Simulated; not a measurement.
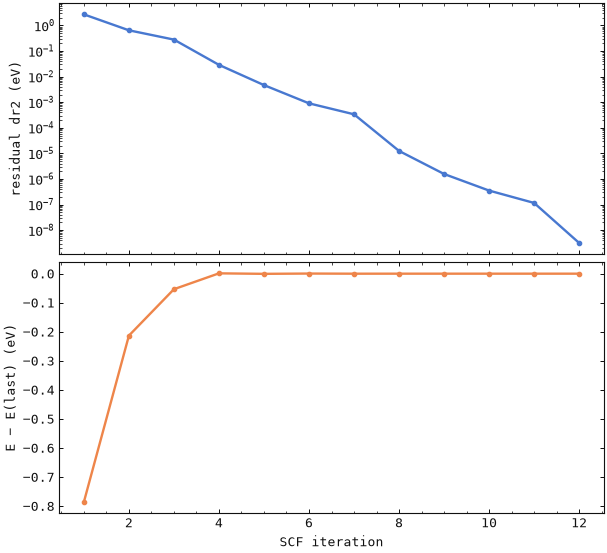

The plot shows the SCF iterations of a calculation: density residual dr2, Harris–Foulkes energy less its last value.

ZnAsSe2 (4 atoms in the cell), run with an electronic-structure code.

```
crystal:
  lattice:
    - [3.850311, 0.0, 0.0]
    - [-1.925156, 3.334468, 0.0]
    - [-1.925156, 1.111486, 6.679774]
  atoms:
    - { symbol: Zn, position: [0.5, 0.5, 0.5] }
    - { symbol: As, position: [0.0, 0.0, 0.0] }
    - { symbol: Se, position: [0.26, 0.74, 0.78] }
    - { symbol: Se, position: [0.74, 0.26, 0.22] }
  symmetry: { tolerance: 0.0003 }
kpoints:
  mp_grid: { grid: [6, 6, 6], shift: [0, 0, 0] }
magnetization:
  spin_polarized: false
scf:
  occupations: { method: fermi_dirac, width: 1.0 }
  max_iter: 80
hamiltonian:
  pseudopotentials: { kind: paw }
  xc: r2scan
  hubbard:
    projectors: all-electron-ortho-atomic
    sites: [{ species: Zn, l: d, u_eff: 5.11 }]
basis:
  ecutwfc: 500
output:
  forces: true
  stress: true
  eigenvalues: true
```

Command:
```bash
dft run input.yaml --threads 1 --pin off --max-ram 2560MiB --backend cpu --events-out ev --progress --plain --runs-dir out
```

> Was self-consistency reached?

The run converged; it took 12 iterations. The residual falls at every step. From the first spectrum the program read the system as a metal and chose the Kerker preconditioner.

> What is the residual at the start and at the end?

It starts near 3 and ends near 3 × 10⁻⁹ eV.

> Is anything amiss with this input?

The input holds a fault (a smearing of electronvolts). The SCF closed all the same, which doesn't make the results meaningful for the real system.

The run behind this (4 atoms in its input) took 25 s on one thread of Arm Neoverse V2, with a peak memory of 0.79 GiB. The host was shared with other jobs. The program was a development build.
